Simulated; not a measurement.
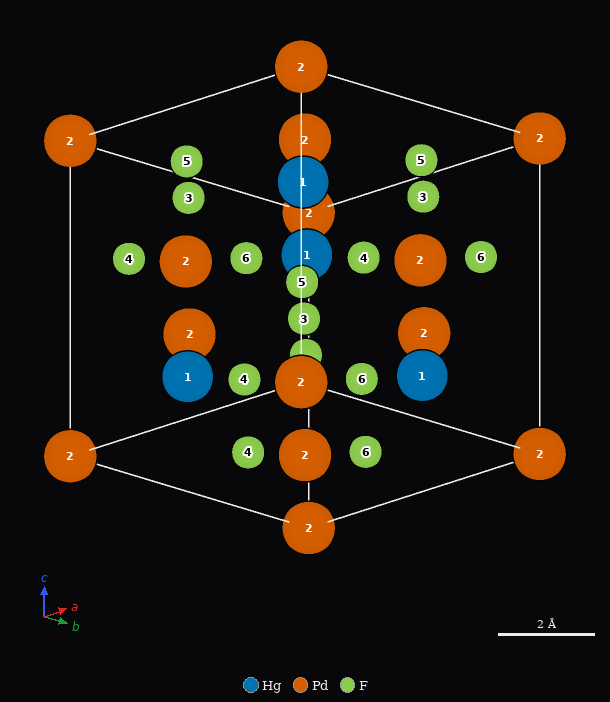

**Figure 1.** The structure as given in the input (ball-and-stick view of the cell 4 times as large as that of the calculation, set on its symmetry axes, seen at an oblique angle; atoms are numbered from 1 in the order of the input). An atom can appear more than once, as a periodic image.

# Geometry relaxation of HgPdF$_{4}$ (part 1 of 3)

System: HgPdF$_{4}$ (F-43m, 6 atoms in the cell).
Method: DFT PBE, scalar-relativistic, plane waves, PAW, spin-polarised.

The structure was made by swapping elements on the sites of another compound; it need not be a known phase. It belongs to a series of runs on one base structure; here: MgInCu4 type (F-43m, No. 216). Figures and captions count atoms from 1; the log counts them from 0 in places.

The input:
```yaml
crystal:
  lattice:
    - [0.0, 3.4921285835, 3.4921285835]
    - [3.4921285835, 0.0, 3.4921285835]
    - [3.4921285835, 3.4921285835, 0.0]
  atoms:
    - { symbol: Hg, position: [0.75, 0.75, 0.75] }
    - { symbol: Pd, position: [0.0, 0.0, 0.0], spin: 0.73 }
    - { symbol: F, position: [0.375, 0.875, 0.375], spin: 0.49 }
    - { symbol: F, position: [0.375, 0.375, 0.875], spin: 0.49 }
    - { symbol: F, position: [0.375, 0.375, 0.375], spin: 0.49 }
    - { symbol: F, position: [0.875, 0.375, 0.375], spin: 0.49 }
basis:
  ecutwfc: 420
kpoints:
  mp_grid: { grid: [4, 4, 4] }
hamiltonian:
  xc: pbe
scf:
  occupations: { method: gaussian, width: 0.1 }
  lower_state_search: "off"
output:
  forces: true
  stress: true
  eigenvalues: true
  populations: true
magnetization:
  spin_polarized: true
relax:
  adjacent_minimum: "off"
  f_tol: 0.04
  max_steps: 70
  cell: { stress_tol: 0.4 }
```

Launched with:
```bash
dft run input.yaml --threads 1 --pin off --max-ram 2560MiB --backend cpu --events-out ev --progress --plain --runs-dir out
```

Output:
```
Engine: dft, aarch64-unknown-linux-gnu
Pseudopotentials: kind: paw
Pseudopotential: Hg, paw, valence charge 20, recommended cutoff 420 eV (normal), Hg.paw
Pseudopotential: Pd, paw, valence charge 18, recommended cutoff 420 eV (normal), Pd.paw
Pseudopotential: F, paw, valence charge 7, recommended cutoff 420 eV (normal), F.paw
Functional definition: PBE
  parameter kappa = 0.804
  parameter beta = 0.06672455060314922
  exchange = pbe_x(kappa = kappa, mu = beta*pi^2/3)
  correlation = pbe_c(beta = beta)
Crystal: 6 atoms, lattice volume = 85.173 Å³
Basis set: ecut = 420 eV, 1687 PW (Γ), exchange–correlation on 72×72×72 points (8 copies of the dense FFT grid, shifted against one another)
Bands: 42, of which v1, the nominal top of the filled ones, is band 33 counted from 1 (32 counted from 0)
Symmetry: 24 space group operations
Space group: F-43m (ITA 216), of the structure as read, at distance tolerance 4.4e-5 Å
Magnetic group: BNS 216.74 (UNI 1576), of the structure as read, at distance tolerance 4.4e-5 Å
k-points: 8 of 64 (time reversal used)
Non-local potential: Hg, projectors of the file, l = 0: 3, l = 1: 2, l = 2: 2, l = 3: 1
Non-local potential: Pd, projectors of the file, l = 0: 2, l = 1: 2, l = 2: 2, l = 3: 1
Non-local potential: F, projectors of the file, l = 0: 2, l = 1: 2, l = 2: 1
PAW form: soft (Blöchl's): semilocal exchange-correlation on the pseudo side does not see the compensation charge
PAW one-centre angular grid: Hg, 590 points (default); XC on 64 Gauss nodes
PAW one-centre angular grid: Pd, 590 points (default); XC on 64 Gauss nodes
PAW one-centre angular grid: F, 110 points (default); XC on 64 Gauss nodes
Initial density: superposition of atomic densities (chi_scale 0.1, normalization cell, long waves kept (reshape's long-wave potential 0.19 eV rms))
Starting moments: Σ|m| = 2.69 μB on 5 of 6 sites
Initial wavefunctions: pseudopotential atomic-orbital guess
Functional: x = pbe(κ = 0.804, μ = 0.2195149727645171), c = pbe(β = 0.06672455060314922)
SCF iter   1: F=—  HF=-24026.931405 eV  |F-HF|=—  |Δ(HF+E_count)|=         —  Δρ=1.50e-1 (↑1.50e-1 ↓1.46e-1)  dr2=8.62e1  dr2_m=5.73e-1  M=1.025 μB ∫|m|=1.303 μB  β_m=0.30  ethr=3.10e-3  ⟨swp⟩=6.7  Hψ=2695  notcnv=0  defer=2
preconditioner: auto → Kerker (q_TF=auto, 2.615 Å⁻¹)  [metal: Δε(μ)=0.104 eV  Ē_g=13.014 eV  σ=0.100 eV  W_gap=0.47  n_scr=26 (ndim 8)  ℏωp=28.5 eV  f_vac=0.000  D(μ)=5.90/eV (n_scr^D=58)]
spin=Collinear: Kerker preconditioning applied to the charge; magnetization (m = ρ↑ − ρ↓) channel mixes plain (no charge-response kernel on spin).
SCF iter   2: F=—  HF=-24012.433938 eV  |F-HF|=—  |Δ(HF+E_count)|=    1.45e1  Δρ=7.19e-2 (↑3.82e-2 ↓7.19e-2)  dr2=1.44e1  dr2_m=8.90e-1  M=2.435 μB ∫|m|=2.536 μB  β_m=0.30  ethr=3.10e-3  ⟨swp⟩=3.2  Hψ=1458  notcnv=0  defer=48
SCF iter   3: F=—  HF=-24011.411011 eV  |F-HF|=—  |Δ(HF+E_count)|=    1.02e0  Δρ=1.32e-1 (↑4.64e-2 ↓1.32e-1)  dr2=3.47e1  dr2_m=1.70e0  M=1.984 μB ∫|m|=2.132 μB  β_m=0.30  ethr=3.10e-3  ⟨swp⟩=2.9  Hψ=1278  notcnv=0  defer=50
SCF iter   4: F=—  HF=-24010.575933 eV  |F-HF|=—  |Δ(HF+E_count)|=   8.35e-1  Δρ=5.81e-2 (↑2.53e-2 ↓5.81e-2)  dr2=5.85e0  dr2_m=9.49e-1  M=2.455 μB ∫|m|=2.594 μB  β_m=0.30  ethr=3.10e-3  ⟨swp⟩=2.8  Hψ=1110  notcnv=0  defer=53
SCF iter   5: F=—  HF=-24010.416988 eV  |F-HF|=—  |Δ(HF+E_count)|=   1.59e-1  Δρ=6.39e-2 (↑2.02e-2 ↓6.39e-2)  dr2=7.86e0  dr2_m=5.97e-1  M=2.272 μB ∫|m|=2.468 μB  β_m=0.30  ethr=3.10e-3  ⟨swp⟩=2.9  Hψ=1244  notcnv=0  defer=56
SCF iter   6: F=—  HF=-24009.823007 eV  |F-HF|=—  |Δ(HF+E_count)|=   5.94e-1  Δρ=3.84e-2 (↑9.89e-3 ↓3.84e-2)  dr2=2.68e0  dr2_m=2.18e-1  M=2.326 μB ∫|m|=2.473 μB  β_m=0.30  ethr=3.10e-3  ⟨swp⟩=2.0  Hψ=904  notcnv=0  defer=59
SCF iter   7: F=—  HF=-24009.679632 eV  |F-HF|=—  |Δ(HF+E_count)|=   1.43e-1  Δρ=2.44e-2 (↑8.94e-3 ↓2.44e-2)  dr2=1.32e0  dr2_m=7.32e-2  M=2.348 μB ∫|m|=2.463 μB  β_m=0.30  ethr=3.10e-3  ⟨swp⟩=1.0  Hψ=766  notcnv=0  defer=59
Mixer restart at iter 7: flushing history
spin-set hold released at iteration 7 (site moments contracting): the magnetisation degrees of freedom join the quasi-Newton model from the next iteration; the mixer history was flushed
SCF iter   8: F=—  HF=-24009.709363 eV  |F-HF|=—  |Δ(HF+E_count)|=   2.97e-2  Δρ=5.94e-2 (↑6.34e-3 ↓5.94e-2)  dr2=3.85e0  dr2_m=6.89e-1  M=2.326 μB ∫|m|=2.426 μB  β_m=0.16  ethr=2.00e-3  ⟨swp⟩=2.0  Hψ=718  notcnv=0  defer=59  recentre
SCF iter   9: F=—  HF=-24009.630546 eV  |F-HF|=—  |Δ(HF+E_count)|=   7.88e-2  Δρ=1.06e-2 (↑6.69e-3 ↓1.06e-2)  dr2=3.42e-1  dr2_m=1.81e-2  M=2.374 μB ∫|m|=2.469 μB  β_m=0.04  ethr=2.00e-3  ⟨swp⟩=1.8  Hψ=796  notcnv=0  defer=56
SCF iter  10: F=—  HF=-24009.620697 eV  |F-HF|=—  |Δ(HF+E_count)|=   9.85e-3  Δρ=9.24e-3 (↑5.55e-3 ↓9.24e-3)  dr2=3.82e-2  dr2_m=3.46e-2  M=2.378 μB ∫|m|=2.468 μB  β_m=0.12  ethr=5.18e-4  ⟨swp⟩=1.1  Hψ=654  notcnv=0  defer=54
SCF iter  11: F=—  HF=-24009.629846 eV  |F-HF|=—  |Δ(HF+E_count)|=   9.15e-3  Δρ=1.54e-2 (↑4.31e-3 ↓1.54e-2)  dr2=1.44e-1  dr2_m=6.57e-2  M=2.395 μB ∫|m|=2.483 μB  β_m=0.09  ethr=5.79e-5  ⟨swp⟩=1.0  Hψ=618  notcnv=0  defer=54  recentre
SCF iter  12: F=—  HF=-24009.629076 eV  |F-HF|=—  |Δ(HF+E_count)|=   7.70e-4  Δρ=1.43e-2 (↑4.33e-3 ↓1.43e-2)  dr2=1.17e-1  dr2_m=5.77e-2  M=2.392 μB ∫|m|=2.479 μB  β_m=0.06  ethr=5.79e-5  ⟨swp⟩=1.0  Hψ=618  notcnv=0  defer=54
SCF iter  13: F=—  HF=-24009.637167 eV  |F-HF|=—  |Δ(HF+E_count)|=   8.09e-3  Δρ=1.71e-2 (↑3.07e-3 ↓1.71e-2)  dr2=2.23e-1  dr2_m=6.96e-2  M=2.408 μB ∫|m|=2.494 μB  β_m=0.23  ethr=5.79e-5  ⟨swp⟩=1.0  Hψ=618  notcnv=0  defer=54
SCF iter  14: F=—  HF=-24009.640368 eV  |F-HF|=—  |Δ(HF+E_count)|=   3.20e-3  Δρ=1.70e-3 (↑1.35e-3 ↓1.70e-3)  dr2=2.75e-3  dr2_m=1.00e-3  M=2.443 μB ∫|m|=2.528 μB  β_m=0.36  ethr=5.79e-5  ⟨swp⟩=2.0  Hψ=1160  notcnv=0  defer=54
SCF iter  15: F=—  HF=-24009.640231 eV  |F-HF|=—  |Δ(HF+E_count)|=   1.37e-4  Δρ=1.21e-3 (↑7.20e-4 ↓1.21e-3)  dr2=1.09e-3  dr2_m=5.02e-4  M=2.438 μB ∫|m|=2.522 μB  β_m=0.68  ethr=4.17e-6  ⟨swp⟩=2.0  Hψ=1201  notcnv=0  defer=54
SCF iter  16: F=—  HF=-24009.640476 eV  |F-HF|=—  |Δ(HF+E_count)|=   2.46e-4  Δρ=5.28e-4 (↑1.26e-4 ↓5.28e-4)  dr2=2.85e-4  dr2_m=6.91e-5  M=2.435 μB ∫|m|=2.520 μB  β_m=0.84  ethr=1.65e-6  ⟨swp⟩=2.0  Hψ=804  notcnv=0  defer=54
SCF iter  17: F=—  HF=-24009.640507 eV  |F-HF|=—  |Δ(HF+E_count)|=   3.11e-5  Δρ=5.92e-4 (↑8.71e-5 ↓5.92e-4)  dr2=5.06e-4  dr2_m=5.75e-5  M=2.434 μB ∫|m|=2.519 μB  β_m=0.77  ethr=4.32e-7  ⟨swp⟩=1.0  Hψ=618  notcnv=0  defer=54
SCF iter  18: F=—  HF=-24009.640498 eV  |F-HF|=—  |Δ(HF+E_count)|=   9.41e-6  Δρ=4.51e-5 (↑1.55e-5 ↓4.51e-5)  dr2=5.17e-6  dr2_m=2.99e-7  M=2.432 μB ∫|m|=2.518 μB  β_m=0.77  ethr=4.32e-7  ⟨swp⟩=1.0  Hψ=618  notcnv=0  defer=54
SCF iter  19: F=—  HF=-24009.640501 eV  |F-HF|=—  |Δ(HF+E_count)|=   3.15e-6  Δρ=5.40e-5 (↑9.00e-6 ↓5.40e-5)  dr2=3.94e-6  dr2_m=4.98e-7  M=2.433 μB ∫|m|=2.518 μB  β_m=0.89  ethr=7.84e-9  ⟨swp⟩=1.4  Hψ=649  notcnv=0  defer=54
SCF iter  20: F=—  HF=-24009.640501 eV  |F-HF|=—  |Δ(HF+E_count)|=   7.06e-8  Δρ=2.81e-5 (↑4.91e-6 ↓2.81e-5)  dr2=1.18e-6  dr2_m=1.27e-7  M=2.433 μB ∫|m|=2.518 μB  β_m=0.94  ethr=5.98e-9  ⟨swp⟩=1.0  Hψ=618  notcnv=0  defer=54
SCF iter  21: F=-24009.640501 eV  HF=-24009.640501 eV  |F-HF|=1.01e-8  |Δ(HF+E_count)|=   3.28e-8  Δρ=2.28e-6 (↑1.32e-6 ↓2.28e-6)  dr2=1.74e-8  dr2_m=7.50e-10  M=2.433 μB ∫|m|=2.518 μB  ethr=1.52e-10  ⟨swp⟩=9.2  Hψ=2858  notcnv=0
SCF 1 converged in 21 iterations: F = -24009.640501 eV  dr2 = 1.74e-8
  greatest PAW one-centre occupation: 1.000 electrons in one spin orbital (limit 2), on the Hg atom at site 0 (counted from 0), in its partial waves of l = 0
relax step   1: F+E_penalty+E_count = -24009.64050098 eV  Δ(F+E_penalty+E_count) = +0.000e0 eV  max|allowed force component| = 2.944e-2 eV/Å  Δτ_max = 0.0000 Å  P = -6.214 GPa  Ω = 85.173 Å³  (21 SCF iters, dr2 threshold 1.00e-7 eV, accepted)
Crystal: 6 atoms, lattice volume = 73.314 Å³
Basis set: ecut = 420 eV, 1459 PW (Γ), exchange–correlation on 72×72×72 points (8 copies of the dense FFT grid, shifted against one another)
Initial density: handed on by an earlier stage of this run
Starting moments: Σ|m| = 2.69 μB on 5 of 6 sites; this step starts from the density that it was given
Initial wavefunctions: those handed on with the density
SCF iter   1: F=—  HF=-24010.108965 eV  |F-HF|=—  |Δ(HF+E_count)|=         —  Δρ=4.58e-2 (↑9.20e-3 ↓4.58e-2)  dr2=3.02e0  dr2_m=2.89e-1  M=2.358 μB ∫|m|=2.472 μB  β_m=0.30  ethr=3.10e-3  ⟨swp⟩=5.3  Hψ=2209  notcnv=0
preconditioner: auto → Resta (q_TF=auto, 2.681 Å⁻¹)  ε∞=5.8  [insulator: Δε(μ)=0.115 eV  Ē_g=14.017 eV  σ=0.100 eV  W_gap=0.51  n_scr=26 (ndim 8)  ℏωp=30.7 eV  f_vac=0.000  D(μ)=2.23/eV (n_scr^D=14)  ε∞_Penn≈5.8]
spin=Collinear: Resta preconditioning applied to the charge; magnetization (m = ρ↑ − ρ↓) channel mixes plain (no charge-response kernel on spin).
SCF iter   2: F=—  HF=-24010.188712 eV  |F-HF|=—  |Δ(HF+E_count)|=   7.97e-2  Δρ=9.57e-2 (↑1.14e-2 ↓9.57e-2)  dr2=1.02e1  dr2_m=1.31e0  M=2.346 μB ∫|m|=2.455 μB  β_m=0.20  ethr=3.10e-3  ⟨swp⟩=2.0  Hψ=879  notcnv=0  defer=61  recentre
preconditioner: auto → Kerker (q_TF=auto, 2.681 Å⁻¹)  [metal: Δε(μ)=0.021 eV  Ē_g=14.249 eV  σ=0.100 eV  W_gap=0.12  n_scr=26 (ndim 8)  ℏωp=30.7 eV  f_vac=0.000  D(μ)=10.16/eV (n_scr^D=168)]
spin=Collinear: Kerker preconditioning applied to the charge; magnetization (m = ρ↑ − ρ↓) channel mixes plain (no charge-response kernel on spin).
SCF iter   3: F=—  HF=-24009.902910 eV  |F-HF|=—  |Δ(HF+E_count)|=   2.86e-1  Δρ=1.85e-2 (↑5.28e-3 ↓1.85e-2)  dr2=6.37e-1  dr2_m=5.13e-2  M=2.381 μB ∫|m|=2.466 μB  β_m=0.08  ethr=3.10e-3  ⟨swp⟩=2.0  Hψ=769  notcnv=0  defer=44
SCF iter   4: F=—  HF=-24009.866595 eV  |F-HF|=—  |Δ(HF+E_count)|=   3.63e-2  Δρ=1.15e-2 (↑4.59e-3 ↓1.15e-2)  dr2=1.54e-1  dr2_m=1.72e-2  M=2.357 μB ∫|m|=2.441 μB  β_m=0.34  ethr=9.65e-4  ⟨swp⟩=1.4  Hψ=735  notcnv=0  defer=54
SCF iter   5: F=—  HF=-24009.850000 eV  |F-HF|=—  |Δ(HF+E_count)|=   1.66e-2  Δρ=1.83e-2 (↑1.88e-3 ↓1.83e-2)  dr2=3.01e-1  dr2_m=5.72e-2  M=2.308 μB ∫|m|=2.403 μB  β_m=0.49  ethr=2.33e-4  ⟨swp⟩=1.1  Hψ=641  notcnv=0  defer=54
SCF iter   6: F=—  HF=-24009.842719 eV  |F-HF|=—  |Δ(HF+E_count)|=   7.28e-3  Δρ=1.23e-2 (↑1.08e-3 ↓1.23e-2)  dr2=1.36e-1  dr2_m=2.84e-2  M=2.292 μB ∫|m|=2.389 μB  β_m=0.75  ethr=2.33e-4  ⟨swp⟩=1.1  Hψ=780  notcnv=0  defer=52
SCF iter   7: F=—  HF=-24009.839428 eV  |F-HF|=—  |Δ(HF+E_count)|=   3.29e-3  Δρ=3.20e-3 (↑3.05e-4 ↓3.20e-3)  dr2=8.08e-3  dr2_m=1.77e-3  M=2.288 μB ∫|m|=2.385 μB  β_m=0.87  ethr=2.05e-4  ⟨swp⟩=1.0  Hψ=620  notcnv=0  defer=52
SCF iter   8: F=—  HF=-24009.839331 eV  |F-HF|=—  |Δ(HF+E_count)|=   9.69e-5  Δρ=1.96e-3 (↑1.29e-4 ↓1.96e-3)  dr2=2.96e-3  dr2_m=6.76e-4  M=2.287 μB ∫|m|=2.384 μB  β_m=0.94  ethr=1.22e-5  ⟨swp⟩=1.0  Hψ=632  notcnv=0  defer=52
SCF iter   9: F=—  HF=-24009.839242 eV  |F-HF|=—  |Δ(HF+E_count)|=   8.94e-5  Δρ=3.05e-4 (↑4.16e-5 ↓3.05e-4)  dr2=2.20e-5  dr2_m=1.58e-5  M=2.287 μB ∫|m|=2.385 μB  β_m=0.97  ethr=4.48e-6  ⟨swp⟩=1.0  Hψ=620  notcnv=0  defer=52
SCF iter  10: F=—  HF=-24009.839267 eV  |F-HF|=—  |Δ(HF+E_count)|=   2.57e-5  Δρ=1.29e-4 (↑4.19e-5 ↓1.29e-4)  dr2=1.79e-5  dr2_m=2.36e-6  M=2.287 μB ∫|m|=2.385 μB  β_m=0.90  ethr=3.33e-8  ⟨swp⟩=2.2  Hψ=971  notcnv=0  defer=52
SCF iter  11: F=—  HF=-24009.839267 eV  |F-HF|=—  |Δ(HF+E_count)|=   7.62e-7  Δρ=2.70e-5 (↑5.83e-6 ↓2.70e-5)  dr2=8.80e-7  dr2_m=8.88e-8  M=2.287 μB ∫|m|=2.385 μB  β_m=0.93  ethr=2.71e-8  ⟨swp⟩=1.0  Hψ=620  notcnv=0  defer=52
SCF iter  12: F=-24009.839266 eV  HF=-24009.839266 eV  |F-HF|=7.92e-8  |Δ(HF+E_count)|=   2.52e-8  Δρ=8.85e-6 (↑1.93e-6 ↓8.85e-6)  dr2=9.90e-8  dr2_m=1.07e-8  M=2.287 μB ∫|m|=2.385 μB  ethr=9.09e-10  ⟨swp⟩=8.6  Hψ=2177  notcnv=0
SCF 2 converged in 12 iterations: F = -24009.839266 eV  dr2 = 9.90e-8
[... from here on the iterations of each SCF are left out, up to the last one ...]
relax step   2: F+E_penalty+E_count = -24009.83926640 eV  Δ(F+E_penalty+E_count) = -1.988e-1 eV  max|allowed force component| = 1.669e-2 eV/Å  Δτ_max = 0.0061 Å  P = +3.802 GPa  Ω = 73.314 Å³  energy of the carried Pulay correction = +5.367e-2 eV  (12 SCF iters, dr2 threshold 6.00e-7 eV, accepted)
Crystal: 6 atoms, lattice volume = 77.404 Å³
preconditioner: auto → Kerker (q_TF=auto, 2.657 Å⁻¹)  [metal: Δε(μ)=0.030 eV  Ē_g=13.660 eV  σ=0.100 eV  W_gap=0.17  n_scr=26 (ndim 8)  ℏωp=29.8 eV  f_vac=0.000  D(μ)=9.14/eV (n_scr^D=136)]
spin=Collinear: Kerker preconditioning applied to the charge; magnetization (m = ρ↑ − ρ↓) channel mixes plain (no charge-response kernel on spin).
preconditioner: auto → Resta (q_TF=auto, 2.657 Å⁻¹)  ε∞=5.8  [insulator: Δε(μ)=0.136 eV  Ē_g=13.633 eV  σ=0.100 eV  W_gap=0.62  n_scr=26 (ndim 8)  ℏωp=29.8 eV  f_vac=0.000  D(μ)=3.37/eV (n_scr^D=26)  ε∞_Penn≈5.8]
spin=Collinear: Resta preconditioning applied to the charge; magnetization (m = ρ↑ − ρ↓) channel mixes plain (no charge-response kernel on spin).
SCF 3 converged in 10 iterations: F = -24009.855937 eV  dr2 = 1.19e-8
relax step   3: F+E_penalty+E_count = -24009.85593749 eV  Δ(F+E_penalty+E_count) = -1.667e-2 eV  max|allowed force component| = 6.131e-3 eV/Å  Δτ_max = 0.0021 Å  P = -0.728 GPa  Ω = 77.404 Å³  energy of the carried Pulay correction = +3.427e-2 eV  (10 SCF iters, dr2 threshold 6.00e-7 eV, accepted)
Crystal: 6 atoms, lattice volume = 76.697 Å³
preconditioner: auto → Kerker (q_TF=auto, 2.661 Å⁻¹)  [metal: Δε(μ)=0.021 eV  Ē_g=13.739 eV  σ=0.100 eV  W_gap=0.12  n_scr=26 (ndim 8)  ℏωp=30.0 eV  f_vac=0.000  D(μ)=8.01/eV (n_scr^D=112)]
spin=Collinear: Kerker preconditioning applied to the charge; magnetization (m = ρ↑ − ρ↓) channel mixes plain (no charge-response kernel on spin).
SCF 4 converged in 8 iterations: F = -24009.860965 eV  dr2 = 9.83e-9
relax step   4: F+E_penalty+E_count = -24009.86096450 eV  Δ(F+E_penalty+E_count) = -5.027e-3 eV  max|allowed force component| = 3.391e-4 eV/Å  Δτ_max = 0.0007 Å  P = -0.050 GPa  Ω = 76.697 Å³  energy of the carried Pulay correction = +3.755e-2 eV  (8 SCF iters, dr2 threshold 6.00e-7 eV, accepted)
Basis set: ecut = 420 eV, 1459 PW (Γ), exchange–correlation on 64×64×64 points (8 copies of the dense FFT grid, shifted against one another)
Initial wavefunctions: pseudopotential atomic-orbital guess (no wavefunctions were taken with the density)
preconditioner: auto → Kerker (q_TF=auto, 2.661 Å⁻¹)  [metal: Δε(μ)=0.013 eV  Ē_g=13.744 eV  σ=0.100 eV  W_gap=0.07  n_scr=26 (ndim 8)  ℏωp=30.0 eV  f_vac=0.000  D(μ)=8.34/eV (n_scr^D=112)]
spin=Collinear: Kerker preconditioning applied to the charge; magnetization (m = ρ↑ − ρ↓) channel mixes plain (no charge-response kernel on spin).
SCF 5 converged in 9 iterations: F = -24009.841029 eV  dr2 = 8.30e-10
relax step   5: F+E_penalty+E_count = -24009.84102857 eV  Δ(F+E_penalty+E_count) = +1.994e-2 eV  max|allowed force component| = 3.031e-4 eV/Å  Δτ_max = 0.0000 Å  P = -0.633 GPa  Ω = 76.697 Å³  stress off target by 6.33e-1 GPa  SCF on the basis re-selected at this cell (its energy is not comparable with the rows above)  (9 SCF iters)
basis re-selected at this cell: Δ(F+E_penalty+E_count) = +1.994e-2 eV, ΔP = -0.583 GPa vs the last step (what re-selecting the basis moved, of the pressure what is left beyond the Pulay correction that the steps carried, after the strain that the cell walked since its last selection, with what the two solves' SCF thresholds leave and, on support functions, any second-order correction that the steps lacked; it is no measure of the basis error at this ecutwfc). The dense FFT grid was sized anew with the basis: this SCF ran on 32×32×32 points, the steps before it on 36×36×36, so part of this shift can come from that change (see relax.cell in the input reference). This SCF's stress stands 6.33e-1 GPa from its target on what of the cell is left free (relax.cell.stress_tol is 4.00e-1 GPa) and its largest allowed force component is 3.03e-4 eV/Å (relax.f_tol is 4.00e-2 eV/Å): not within both, so this SCF does not close the relaxation
Crystal: 6 atoms, lattice volume = 76.096 Å³
preconditioner: auto → Kerker (q_TF=auto, 2.664 Å⁻¹)  [metal: Δε(μ)=0.019 eV  Ē_g=13.797 eV  σ=0.100 eV  W_gap=0.11  n_scr=26 (ndim 8)  ℏωp=30.1 eV  f_vac=0.000  D(μ)=8.00/eV (n_scr^D=112)]
spin=Collinear: Kerker preconditioning applied to the charge; magnetization (m = ρ↑ − ρ↓) channel mixes plain (no charge-response kernel on spin).
SCF 6 converged in 8 iterations: F = -24009.844905 eV  dr2 = 1.64e-8
```

Timing: the PBE cell relaxation behind this (6 atoms in its input) took 49 s (wall time) on one thread of Arm Neoverse V2, with a peak memory of 0.36 GiB. The host was shared, so the time is rough. The program was a development build.
